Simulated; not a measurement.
# Gate voltage at the highest density: 1T-ZnF2 bilayer, AA

A layer charged from one gate needs a voltage that grows with the carrier density; the slope is e over the total capacitance.

How it was computed: unnamed code, plane waves with PAW datasets (the program's set soft_2), PBE-D3(BJ); isolated slab, charged sheet 6 Å from the outer atoms behind model barriers, atoms held, Fermi-Dirac smearing of 0.05 eV. The voltage is that of the gate against the layer's Fermi level, from the uncharged case, which has a gap of 4.28 eV.

```
  run  added electrons (10¹³ per cm²)  gate voltage (V)
run 1                           −1.00             −3.10
run 2                           −2.00             −4.18
run 3                           −4.00             −6.29
run 4                           −7.00             −9.43
run 5                          −11.00                 ?
```

Q: Estimate the withheld value from the rows shown.

A least-squares line through the 4 rows shown has slope 1.0538 and intercept −2.0617; no row lies more than 0.02 V off it. The capacitance is 1.602/1.0538 = 1.52 µF/cm², against 1.48 µF/cm² for plates 6 Å apart in vacuum; it is the larger, as where the added charge has its centre outside the outer atoms (not examined here). The intercept is mostly the shift of the Fermi level from inside the gap to the band edge. At −11.00 it gives 1.0538 × (−11.00) + (−2.0617) = −13.65 V, beyond the rows fitted. Rounding and scatter of the rows alone allow about ±0.039 V there.

The run itself gives −13.59 V: a miss of +0.06 V, or 0.4 % of the value. The capacitance rises a little towards the highest density.

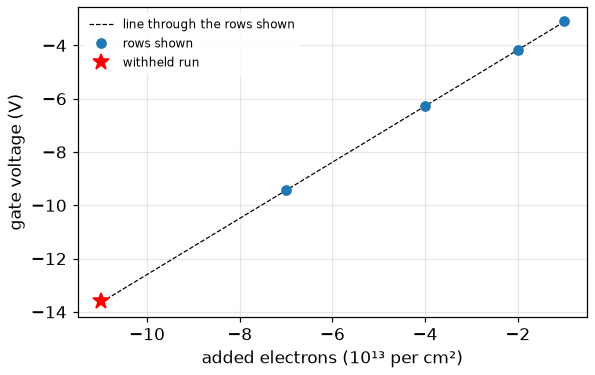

The fit and the withheld run.

Caveats: The gates are model sheets, not atoms, and low densities sample few k-points.

Wall times in the study that this comes from, which may hold more runs than are used here (PBE-D3(BJ), ZnF2, 6 atoms, cutoff 420 eV), all on 4 threads of Arm Neoverse V1, shared host:

| run | charge | k-mesh | wall time |
| --- | --- | --- | --- |
| cell relaxation | 0 | 18×18×1 | 2.3 min |
| SCF, bands and DOS | 0 | 48×48×1 | 1.7 min |
| SCF | +0.008652 | 48×48×1 | 2 min |
| SCF | +0.017304 | 48×48×1 | 1.9 min |
| SCF | +0.034609 | 48×48×1 | 2.2 min |
| SCF | +0.060565 | 48×48×1 | 2.1 min |
| SCF | +0.095174 | 48×48×1 | 2.5 min |
| SCF, bands and DOS | -0.017304 | 48×48×1 | 2 min |
| SCF, bands and DOS | -0.051913 | 48×48×1 | 2 min |

[Logs are printed without paths, hosts, clocks, repeated set-up lines and the standing remarks that a program may print on its own settings, such as how far it seeks lower states.]
